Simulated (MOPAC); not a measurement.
**A workflow on C3H4FN (SMILES NC1(F)C=C1)**

We compute a geometry optimisation (singlet C3H4FN, PM3), then vibrational wavenumbers (singlet C3H4FN, PM3), then energy and one-electron properties (singlet C3H4FN, PM3), then the energy (doublet C3H4FN+, PM3), then a geometry optimisation (doublet C3H4FN+, PM3) of C3H4FN. 

The calculation is run with MOPAC 23.2.5.

7 further runs of the same task are left out: 7 set aside as unsound or not needed.

## Step 1: The system as given

C3H4FN: 9 atoms, total charge 0, spin state singlet. SMILES: `NC1(F)C=C1`. All atoms were displaced at random from a relaxed shape. The run starts from this shape.

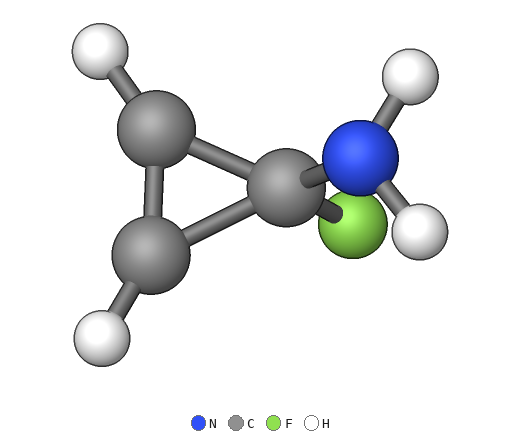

Viewed from a chosen angle; nitrogen blue, carbon grey, fluorine green, hydrogen white.

## Step 2: A geometry optimisation at PM3 (run 1)

File c3h4fn.mop:

```
PM3 CYCLES=300 GRADIENTS GNORM=0.01 AUX(PRECISION=6) T=10M THREADS=1
C3H4FN optimise

N     -0.345864     0.882979    -1.041098
C      0.149921    -0.210404    -0.293069
F      0.847823    -1.095471    -1.001994
C     -0.539550    -0.614416     0.982521
C      0.671903    -0.076191     1.206228
H     -1.070964     0.529337    -1.672349
H      0.395670     1.403199    -1.552595
H     -1.288094    -1.282872     1.448638
H      1.374260     0.454330     1.842329
```

Launch:

```sh
$ mopac c3h4fn.mop
```

c3h4fn.out:

```text
MOPAC v23.2.5
PM3 CALCULATION RESULTS
[...]
 *  GNORM      - EXIT WHEN GRADIENT NORM DROPS BELOW 0.010
[...]
           Empirical Formula: C3 H4 N F  =     9 atoms
      MOLECULAR POINT GROUP   :   C1
[...]
 CYCLE:     1 TIME:   0.000 TIME LEFT: 10.00M  GRAD.:   175.296 HEAT:  33.53929
[...]
 CYCLE:    51 TIME:   0.000 TIME LEFT: 10.00M  GRAD.:     0.017 HEAT:  21.66287
[...]
     SCF FIELD WAS ACHIEVED
[...]
          FINAL HEAT OF FORMATION =         21.66287 KCAL/MOL =      90.63743 KJ/MOL
          COSMO AREA              =        105.71 SQUARE ANGSTROMS
          COSMO VOLUME            =         90.42 CUBIC ANGSTROMS
          GRADIENT NORM           =          0.01713          =       0.00571 PER ATOM
          IONIZATION POTENTIAL    =         10.072668 EV
          HOMO LUMO ENERGIES (EV) =        -10.073  0.476
          NO. OF FILLED LEVELS    =         14
          MOLECULAR WEIGHT        =         73.0697         POINT GROUP:  Cs
[...]
                             CARTESIAN COORDINATES
   1    N       -0.355769432     0.889594569    -1.028628488
   2    C        0.185585242    -0.217175077    -0.236848633
   3    F        0.836860295    -1.113806468    -1.032250598
   4    C       -0.498746151    -0.675666660     1.002776197
   5    C        0.625251359    -0.006587459     1.169467346
   6    H       -1.013133521     0.544355258    -1.694156126
   7    H        0.383320521     1.372409741    -1.492289850
   8    H       -1.352769065    -1.193597539     1.397776376
   9    H        1.375046999     0.430309402     1.802471041
           Empirical Formula: C3 H4 N F  =     9 atoms
      MOLECULAR POINT GROUP   :   Cs
[...]
              NET ATOMIC CHARGES AND DIPOLE CONTRIBUTIONS
  ATOM NO.   TYPE          CHARGE      No. of ELECS.   s-Pop       p-Pop
    1          N          -0.011959        5.0120     1.43208     3.57988
    2          C           0.036982        3.9630     1.17861     2.78440
    3          F          -0.151287        7.1513     1.78045     5.37083
    4          C          -0.145380        4.1454     1.22116     2.92422
    5          C          -0.145060        4.1451     1.22117     2.92389
    6          H           0.039473        0.9605     0.96053
    7          H           0.039565        0.9604     0.96043
    8          H           0.168833        0.8312     0.83117
    9          H           0.168832        0.8312     0.83117
 DIPOLE           X         Y         Z       TOTAL
 POINT-CHG.    -0.743     0.941     1.242     1.727
 HYBRID         0.505    -0.693    -0.656     1.080
 SUM           -0.239     0.248     0.586     0.679
[...]
 * JOB ENDED NORMALLY *
[...]
```

Wall time 0.12 s (1 thread of Arm Neoverse N1, shared host).

The path in brief:

```csv
step,energy from the first frame kept (eV),largest force (eV/Å)
0,0.0000,4.6955
3,-0.4442,1.7863
6,-0.4982,0.7001
9,-0.5087,0.5163
12,-0.5125,0.1883
15,-0.5143,0.0427
18,-0.5147,0.0254
21,-0.5148,0.0122
24,-0.5149,0.0093
27,-0.5149,0.0057
30,-0.5150,0.0075
33,-0.5150,0.0030
36,-0.5149,0.0325
39,-0.5150,0.0021
42,-0.5150,0.0014
45,-0.5150,0.0005
48,-0.5150,0.0006
50,-0.5150,0.0004
```

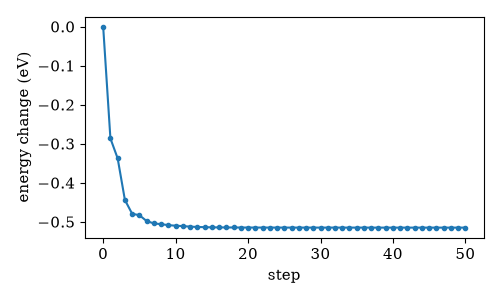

Energy along the run.

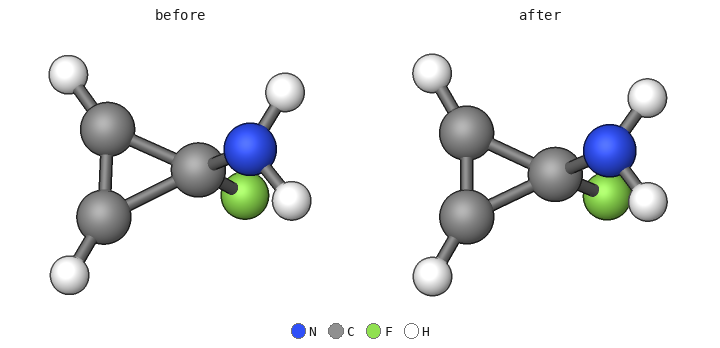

Before and after, at one scale.

After the run. Bond lengths: N1–C2 1.465 Å, C2–F3 1.364 Å, C2–C4 1.488 Å, C2–C5 1.488 Å, C4–C5 1.319 Å, N1–H6 0.997 Å, N1–H7 0.997 Å, C4–H8 1.074 Å, C5–H9 1.074 Å. Some angles: N1–C2–F3 111.0°, N1–C2–C4 120.9°, N1–C2–C5 120.9°, F3–C2–C4 120.2°, F3–C2–C5 120.2°, C4–C2–C5 52.6°, C2–C4–C5 63.7°, C2–C5–C4 63.7°, C2–N1–H6 110.1°, C2–N1–H7 110.1°.

## Step 3: Vibrational wavenumbers at PM3 (run 2)

File run.mop:

```
pm3 force precise singlet thermo(100,1000,300) aux(precision=6) t=10m threads=1
C3H4FN
NC1(F)C=C1
N     -0.355769 +1     0.889595 +1    -1.028628 +1
C      0.185585 +1    -0.217175 +1    -0.236849 +1
F      0.836860 +1    -1.113806 +1    -1.032251 +1
C     -0.498746 +1    -0.675667 +1     1.002776 +1
C      0.625251 +1    -0.006587 +1     1.169467 +1
H     -1.013134 +1     0.544355 +1    -1.694156 +1
H      0.383321 +1     1.372410 +1    -1.492290 +1
H     -1.352769 +1    -1.193598 +1     1.397776 +1
H      1.375047 +1     0.430309 +1     1.802471 +1
```

Launch:

```sh
$ mopac run.mop
```

run.out:

```text
MOPAC v23.2.5
PM3 CALCULATION RESULTS
[...]
           Empirical Formula: C3 H4 N F  =     9 atoms
      MOLECULAR POINT GROUP   :   Cs
[...]
 DIPOLE           X         Y         Z       TOTAL
 POINT-CHG.    -0.314    -1.698     0.001     1.727
 HYBRID         0.356     1.020    -0.004     1.080
 SUM            0.041    -0.678    -0.004     0.679
          GRADIENT NORM =   0.10972
[...]
          ZERO POINT ENERGY      42.432 KCAL/MOL
[...]
 FREQUENCY           212.34         N 1 -- H 7         +47.2% (314.3%)      1.1%
[...]
 FREQUENCY           333.24         C 4 -- C 5         +25.2% (127.4%)      0.0%
[...]
 FREQUENCY          3260.12         C 5 -- H 9         +48.5% ( 71.0%)    100.0%
[...]
 FREQUENCY          3295.17         C 5 -- H 9         +45.9% ( 70.2%)     99.9%
[...]
 FREQUENCY          3401.76         N 1 -- H 7         +49.6% ( 72.9%)     96.6%
[...]
 FREQUENCY          3529.97         N 1 -- H 6         +49.9% ( 68.6%)     98.7%
[...]
   TEMP. (K)   PARTITION FUNCTION   H.O.F.    ENTHALPY  HEAT CAPACITY ENTROPY
                                   KCAL/MOL   CAL/MOLE    CAL/K/MOL  CAL/K/MOL
 298.00  VIB.     0.3082D+01                  1306.3127    11.0666     6.6202
         ROT.     0.6434D+05                   888.2803     2.9808    24.9831
         INT.     0.1983D+06                  2194.5930    14.0474    31.6033
         TRA.     0.6039D+27                  1480.4672     4.9680    38.7805
         TOT.                       21.663    3675.0602    19.0154    70.3838
 100.00  VIB.     0.1064D+01                    44.7500     1.7722     0.5708
         ROT.     0.1251D+05                   298.0806     2.9808    21.7283
[...]
           FORCE CONSTANT IN CARTESIAN COORDINATES (Millidynes/A)
    ATOM   CHEMICAL       X               Y               Z
   NUMBER   SYMBOL  FORCE CONSTANT  FORCE CONSTANT  FORCE CONSTANT
      1       N        7.858044        4.821681        9.577560
      2       C        9.326848       12.859867        4.724977
      3       F        1.892071        8.193513        0.481623
      4       C        3.514321        5.401947       18.014032
      5       C        3.513290        5.403868       18.013141
      6       H        1.467120        1.566594        5.026400
      7       H        1.467785        1.565425        5.026904
      8       H        0.769521        1.289688        4.602756
      9       H        0.768985        1.290705        4.602274
[...]
 * JOB ENDED NORMALLY *
[...]
```

Wall time 0.22 s (1 thread of Arm Neoverse N1, shared host).

## Step 4: The charge distribution at PM3 (run 3)

File input.mop:

```
DISP PRTINT VECTORS 1SCF PM3 AUX(PRECISION=9) THREADS=1
C3H4FN properties
NC1(F)C=C1
N     -0.355769 +1     0.889595 +1    -1.028628 +1
C      0.185585 +1    -0.217175 +1    -0.236849 +1
F      0.836860 +1    -1.113806 +1    -1.032251 +1
C     -0.498746 +1    -0.675667 +1     1.002776 +1
C      0.625251 +1    -0.006587 +1     1.169467 +1
H     -1.013134 +1     0.544355 +1    -1.694156 +1
H      0.383321 +1     1.372410 +1    -1.492290 +1
H     -1.352769 +1    -1.193598 +1     1.397776 +1
H      1.375047 +1     0.430309 +1     1.802471 +1
```

Launch:

```sh
$ mopac input.mop
```

input.out:

```text
MOPAC v23.2.5
PM3 CALCULATION RESULTS
[...]
           Empirical Formula: C3 H4 N F  =     9 atoms
      MOLECULAR POINT GROUP   :   Cs
[...]
     SCF FIELD WAS ACHIEVED
[...]
                              SUM =         21.66286 KCAL/MOL = FINAL HEAT OF FORMATION
          TOTAL ENERGY            =      -1017.16278 EV
          ELECTRONIC ENERGY       =      -3041.83329 EV
          CORE-CORE REPULSION     =       2024.67050 EV
          COSMO AREA              =        105.71 SQUARE ANGSTROMS
          COSMO VOLUME            =         90.42 CUBIC ANGSTROMS
          IONIZATION POTENTIAL    =         10.072672 EV
          HOMO LUMO ENERGIES (EV) =        -10.073  0.476
          NO. OF FILLED LEVELS    =         14
          MOLECULAR WEIGHT        =         73.0697         POINT GROUP:  Cs
[...]
                             CARTESIAN COORDINATES
   1    N       -0.355769000     0.889595000    -1.028628000
   2    C        0.185585000    -0.217175000    -0.236849000
   3    F        0.836860000    -1.113806000    -1.032251000
   4    C       -0.498746000    -0.675667000     1.002776000
   5    C        0.625251000    -0.006587000     1.169467000
   6    H       -1.013134000     0.544355000    -1.694156000
   7    H        0.383321000     1.372410000    -1.492290000
   8    H       -1.352769000    -1.193598000     1.397776000
   9    H        1.375047000     0.430309000     1.802471000
[...]
              NET ATOMIC CHARGES AND DIPOLE CONTRIBUTIONS
  ATOM NO.   TYPE          CHARGE      No. of ELECS.   s-Pop       p-Pop
    1          N          -0.011966        5.0120     1.43209     3.57988
    2          C           0.036992        3.9630     1.17861     2.78440
    3          F          -0.151287        7.1513     1.78045     5.37084
    4          C          -0.145382        4.1454     1.22116     2.92422
    5          C          -0.145063        4.1451     1.22117     2.92389
    6          H           0.039474        0.9605     0.96053
    7          H           0.039566        0.9604     0.96043
    8          H           0.168833        0.8312     0.83117
    9          H           0.168832        0.8312     0.83117
 DIPOLE           X         Y         Z       TOTAL
 POINT-CHG.    -0.743     0.941     1.242     1.727
 HYBRID         0.505    -0.693    -0.657     1.080
 SUM           -0.239     0.248     0.586     0.679
[...]
 * JOB ENDED NORMALLY *
[...]
```

Wall time 0.04 s (1 thread of Arm Neoverse N1, shared host).

Atomic charges (e):

```csv
atom,program's own
N1,-0.012
C2,+0.037
F3,-0.151
C4,-0.145
C5,-0.145
H6,+0.039
H7,+0.040
H8,+0.169
H9,+0.169
```

## Step 5: The doublet cation: a single-point energy at PM3 (run 4)

File job.mop:

```
DOUBLET OPEN(1,1) CHARGE=1 DISP RHF 1SCF PM3 AUX(PRECISION=6) THREADS=1
energy of C3H4FN

N     -0.355769 +1     0.889595 +1    -1.028628 +1
C      0.185585 +1    -0.217175 +1    -0.236849 +1
F      0.836860 +1    -1.113806 +1    -1.032251 +1
C     -0.498746 +1    -0.675667 +1     1.002776 +1
C      0.625251 +1    -0.006587 +1     1.169467 +1
H     -1.013134 +1     0.544355 +1    -1.694156 +1
H      0.383321 +1     1.372410 +1    -1.492290 +1
H     -1.352769 +1    -1.193598 +1     1.397776 +1
H      1.375047 +1     0.430309 +1     1.802471 +1
```

Launch:

```sh
$ mopac job.mop
```

job.out:

```text
MOPAC v23.2.5
PM3 CALCULATION RESULTS
[...]
           Empirical Formula: C3 H4 N F  =     9 atoms
      MOLECULAR POINT GROUP   :   Cs
[...]
     SCF FIELD WAS ACHIEVED
[...]
                              SUM =        253.05071 KCAL/MOL = FINAL HEAT OF FORMATION
          TOTAL ENERGY            =      -1007.12886 EV
          ELECTRONIC ENERGY       =      -3031.79936 EV
          CORE-CORE REPULSION     =       2024.67050 EV
          COSMO AREA              =        105.71 SQUARE ANGSTROMS
          COSMO VOLUME            =         90.42 CUBIC ANGSTROMS
          IONIZATION POTENTIAL    =         18.601466 EV          STATE:   1 DOUBLET A'
          HOMO (SOMO) LUMO (EV)   =      -16.653 (-14.182) -5.268
          NO. OF FILLED LEVELS    =         13
          AND NO. OF OPEN LEVELS  =          1
          MOLECULAR WEIGHT        =         73.0697         POINT GROUP:  Cs
[...]
                             CARTESIAN COORDINATES
   1    N       -0.355769000     0.889595000    -1.028628000
   2    C        0.185585000    -0.217175000    -0.236849000
   3    F        0.836860000    -1.113806000    -1.032251000
   4    C       -0.498746000    -0.675667000     1.002776000
   5    C        0.625251000    -0.006587000     1.169467000
   6    H       -1.013134000     0.544355000    -1.694156000
   7    H        0.383321000     1.372410000    -1.492290000
   8    H       -1.352769000    -1.193598000     1.397776000
   9    H        1.375047000     0.430309000     1.802471000
           Empirical Formula: C3 H4 N F  =     9 atoms
      MOLECULAR POINT GROUP   :   Cs
[...]
              NET ATOMIC CHARGES AND DIPOLE CONTRIBUTIONS
  ATOM NO.   TYPE          CHARGE      No. of ELECS.   s-Pop       p-Pop
    1          N           0.622272        4.3777     1.27284     3.10489
    2          C          -0.119834        4.1198     1.19540     2.92443
    3          F          -0.074604        7.0746     1.77817     5.29644
    4          C           0.002296        3.9977     1.23321     2.76449
    5          C           0.002900        3.9971     1.23324     2.76386
    6          H           0.074856        0.9251     0.92514
    7          H           0.074099        0.9259     0.92590
    8          H           0.208985        0.7910     0.79101
    9          H           0.209029        0.7910     0.79097
 DIPOLE           X         Y         Z       TOTAL
 POINT-CHG.    -2.596     4.299     0.239     5.028
 HYBRID         0.154    -0.165    -0.365     0.429
 SUM           -2.441     4.134    -0.126     4.803
[...]
 * JOB ENDED NORMALLY *
[...]
```

It took 0.04 s on 1 thread of Arm Neoverse N1, shared host.

## Step 6: The doublet cation: a geometry optimisation at PM3 (run 5)

File calc.mop:

```
PM3 CHARGE=1 RHF GNORM=0.01 CYCLES=200 DOUBLET AUX(PRECISION=6) THREADS=1
C3H4FN

N -0.355769 1 0.889595 1 -1.028628 1
C 0.185585 1 -0.217175 1 -0.236849 1
F 0.836860 1 -1.113806 1 -1.032251 1
C -0.498746 1 -0.675667 1 1.002776 1
C 0.625251 1 -0.006587 1 1.169467 1
H -1.013134 1 0.544355 1 -1.694156 1
H 0.383321 1 1.372410 1 -1.492290 1
H -1.352769 1 -1.193598 1 1.397776 1
H 1.375047 1 0.430309 1 1.802471 1
```

Launch:

```sh
$ mopac calc.mop
```

calc.out:

```text
MOPAC v23.2.5
PM3 CALCULATION RESULTS
[...]
 *  GNORM      - EXIT WHEN GRADIENT NORM DROPS BELOW 0.010
[...]
           Empirical Formula: C3 H4 N F  =     9 atoms
      MOLECULAR POINT GROUP   :   Cs
[...]
 CYCLE:     1 TIME:   0.016 TIME LEFT:  2.00D  GRAD.:   213.530 HEAT:  253.0507
[...]
 CYCLE:    33 TIME:   0.008 TIME LEFT:  2.00D  GRAD.:     0.017 HEAT:  229.0758
[...]
     SCF FIELD WAS ACHIEVED
[...]
          FINAL HEAT OF FORMATION =        229.07588 KCAL/MOL =     958.45349 KJ/MOL
          COSMO AREA              =        106.14 SQUARE ANGSTROMS
          COSMO VOLUME            =         90.40 CUBIC ANGSTROMS
          GRADIENT NORM           =          0.01675          =       0.00558 PER ATOM
          IONIZATION POTENTIAL    =         19.145128 EV          STATE:   1 DOUBLET A'
          HOMO (SOMO) LUMO (EV)   =      -16.537 (-13.585) -5.500
          NO. OF FILLED LEVELS    =         13
          AND NO. OF OPEN LEVELS  =          1
          MOLECULAR WEIGHT        =         73.0697         POINT GROUP:  Cs
[...]
                             CARTESIAN COORDINATES
   1    N       -0.288282972     0.804427380    -1.144595412
   2    C        0.192481223    -0.240297512    -0.192923417
   3    F        0.817310630    -1.076844715    -1.055624965
   4    C       -0.505610287    -0.669568039     1.040105369
   5    C        0.616017171    -0.002567123     1.205672137
   6    H       -1.119175849     0.660630693    -1.652544454
   7    H        0.322403597     1.517911467    -1.439681240
   8    H       -1.350381820    -1.230750544     1.413834054
   9    H        1.404682056     0.407595668     1.820501287
           Empirical Formula: C3 H4 N F  =     9 atoms
      MOLECULAR POINT GROUP   :   Cs
[...]
              NET ATOMIC CHARGES AND DIPOLE CONTRIBUTIONS
  ATOM NO.   TYPE          CHARGE      No. of ELECS.   s-Pop       p-Pop
    1          N           0.682749        4.3173     1.24099     3.07626
    2          C          -0.102714        4.1027     1.19145     2.91126
    3          F          -0.073462        7.0735     1.77360     5.29986
    4          C          -0.042014        4.0420     1.22611     2.81590
    5          C          -0.042027        4.0420     1.22612     2.81591
    6          H           0.078194        0.9218     0.92181
    7          H           0.078194        0.9218     0.92181
    8          H           0.210539        0.7895     0.78946
    9          H           0.210540        0.7895     0.78946
 DIPOLE           X         Y         Z       TOTAL
 POINT-CHG.    -2.541     4.493    -0.888     5.237
 HYBRID        -0.062     0.209    -0.421     0.474
 SUM           -2.603     4.702    -1.309     5.532
[...]
 * JOB ENDED NORMALLY *
[...]
```

It took 0.52 s on 1 thread of Arm Neoverse N1, shared host.

The path in brief:

```csv
step,energy from the first frame kept (eV),largest force (eV/Å)
0,0.0000,6.2103
2,-0.7968,2.3553
4,-0.9404,1.5644
6,-0.9852,1.9809
8,-1.0304,0.3266
10,-1.0369,0.3238
12,-1.0393,0.0454
14,-1.0396,0.0288
16,-1.0395,0.0109
18,-1.0394,0.0126
20,-1.0396,0.0097
22,-1.0397,0.0055
24,-1.0396,0.0041
26,-1.0397,0.0038
28,-1.0397,0.0005
30,-1.0397,0.0003
32,-1.0396,0.0005
```

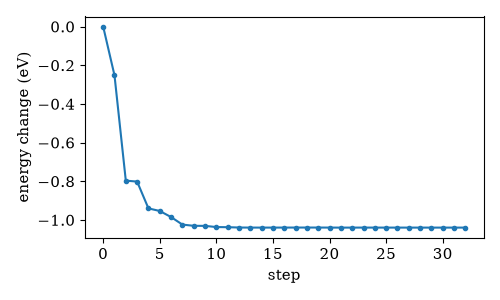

Energy along the run.

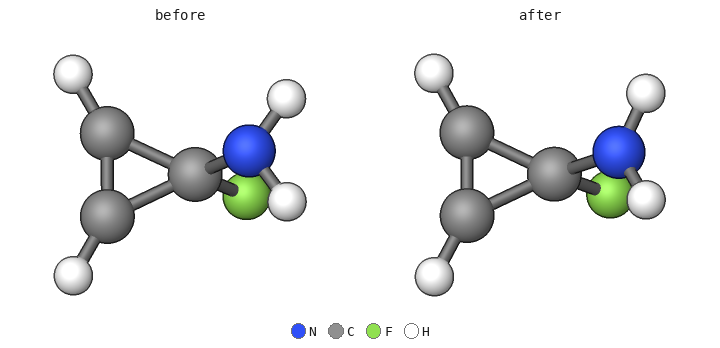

Before and after, at one scale.

After the run. Bond lengths: N1–C2 1.493 Å, C2–F3 1.354 Å, C2–C4 1.481 Å, C2–C5 1.481 Å, C4–C5 1.315 Å, N1–H6 0.984 Å, N1–H7 0.984 Å, C4–H8 1.081 Å, C5–H9 1.081 Å. Some angles: N1–C2–F3 100.1°, N1–C2–C4 125.6°, N1–C2–C5 125.6°, F3–C2–C4 124.7°, F3–C2–C5 124.7°, C4–C2–C5 52.7°, C2–C4–C5 63.6°, C2–C5–C4 63.6°, C2–N1–H6 119.9°, C2–N1–H7 119.9°.

## Step 7: Outcome

```
                                                               quantity           value
                                              run 1, PM3: dipole moment          0.68 D
                                                run 1, PM3: HOMO energy       -10.07 eV
                                                run 1, PM3: LUMO energy         0.48 eV
                                              run 1, PM3: HOMO–LUMO gap        10.55 eV
                                          run 1, PM3: heat of formation   21.7 kcal/mol
                                 run 2, PM3: lowest harmonic wavenumber        212 cm⁻¹
                                run 2, PM3: highest harmonic wavenumber       3530 cm⁻¹
                                          run 2, PM3: zero-point energy    177.5 kJ/mol
                                               run 3, PM3: total energy    -37.38004 Eh
                                    doublet cation, run 4: total energy    -37.01130 Eh
                               doublet cation, run 4: heat of formation  253.1 kcal/mol
                               doublet cation, run 5: heat of formation  229.1 kcal/mol
                     vertical ionisation energy (to the doublet cation)       10.034 eV
adiabatic ionisation energy (to the doublet cation, no zero-point term)        8.994 eV
```

Removing an electron at fixed nuclei costs 10.03 eV (231 kcal/mol). The adiabatic ionisation energy (to the doublet cation, no zero-point term) is 8.99 eV (207 kcal/mol). The optimisation (run 1, PM3) took 50 steps and changed the energy by -0.515 eV. All 21 modes (run 2, PM3) are real, so the shape is a minimum at this level. The optimisation (doublet cation, run 5) took 32 steps and changed the energy by -1.040 eV.
